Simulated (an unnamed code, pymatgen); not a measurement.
# Indexing a powder pattern

The list is the powder pattern of one crystalline phase, taken with neutrons of λ = 2.52 Å. It contains Lu, Si and Be. Its calculated density is 6.65 g/cm³.

Calculated pattern (pymatgen): kinematic powder neutron diffraction, constant wavelength, bound coherent scattering lengths of natural elements, Lorentz factor 1/(sin² θ cos θ), nuclear scattering alone, no thermal factor. Listed are lines of intensity 1 or more between 10° and 120°.

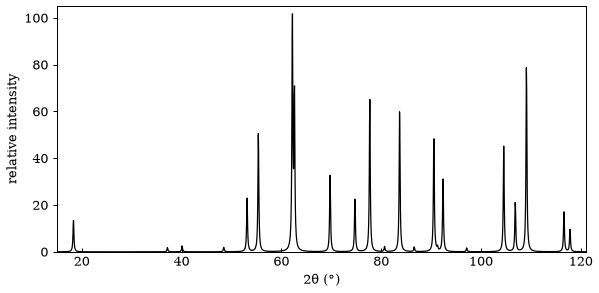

```
 2θ (°)      I
 18.342   13.7
 37.177    1.8
 40.116    2.5
 48.461    2.0
 53.134   23.1
 55.395   50.9
 62.206  100.0
 62.619   67.0
 69.762   32.9
 74.747   23.5
 77.720   65.7
 80.684    2.1
 83.698   60.7
 86.620    2.0
 90.558   50.9
 91.293    1.6
 92.394   31.7
 97.134    1.6
104.560   45.1
106.875   21.5
109.112   80.3
116.629   17.3
117.839    9.7
```

**Task.** Index the lines, give the cell and say what the absences tell of the space group.

The lines index on orthorhombic axes, where 1/d² = h²/a² + k²/b² + l²/c². Least squares over the listed lines gives 1/a² = 0.070093, 1/b² = 0.004000 and 1/c² = 0.061989 Å⁻².

```
2θ (°)  1/d² obs  hkl  1/d² calc
18.342   0.01600  020    0.01600
37.177   0.06400  040    0.06400
40.116   0.07409  110    0.07409
48.461   0.10609  130    0.10609
53.134   0.12599  041    0.12599
55.395   0.13608  111    0.13608
62.206   0.16809  131    0.16808
62.619   0.17010  150    0.17010
69.762   0.20600  061    0.20600
74.747   0.23209  151    0.23209
77.720   0.24796  002    0.24796
80.684   0.26396  022    0.26396
83.698   0.28037  200    0.28037
86.620   0.29637  220    0.29637
90.558   0.31801  081    0.31801
91.293   0.32205  112    0.32205
92.394   0.32810  171    0.32809
97.134   0.35405  132    0.35405
```

(The table shows the first 18 lines; the rest index alike.) Cell: a = 3.7771 Å, b = 15.8109 Å, c = 4.0164 Å; volume 239.9 Å³. The axes may be named in another order, which changes the symbols below.

All indices obey h+k=2n, so the lattice is C-centred (C). Further conditions: h0l: l=2n (conditions on zones mark glide planes, those on rows screw axes). Absences alone leave Cmc2_1, C2cm and Cmcm; intensities must choose among them.

The cell's mass is ρV/1.6605 = 961 u, which 4 × LuBeSi2 (240.15 u each) matches.

The pattern was computed from this structure, LuBeSi₂, Cmcm (no. 63):

| site | atom | x | y | z |
| --- | --- | --- | --- | --- |
| 4c | Lu | 0 | 0.8963 | 3/4 |
| 4c | Si | 0 | 0.7477 | 1/4 |
| 4c | Si | 0 | 0.5372 | 3/4 |
| 4c | Be | 1/2 | 0.8259 | 1/4 |

The structure is made up (other elements in a known structure type) and was relaxed with DFT (PBEsol) in that symmetry; it need not be stable.

What the underlying runs cost (LuBeSi2), all on 4 threads of Intel Xeon Platinum 8581C at 2.30GHz (Emerald Rapids), shared host:

| program | run | level | atoms | k-mesh | cutoff | wall time |
| --- | --- | --- | --- | --- | --- | --- |
| pymatgen | neutron powder pattern | – | – | – | – | 0.92 s |
| unnamed code | cell relaxation | PBEsol | 8 | 7×7×7 | 420 eV | 23 s |

[Logs are printed without paths, hosts, clocks, repeated set-up lines and the standing remarks that a program may print on its own settings, such as how far it seeks lower states.]

[A formula made up here can match a known compound.]
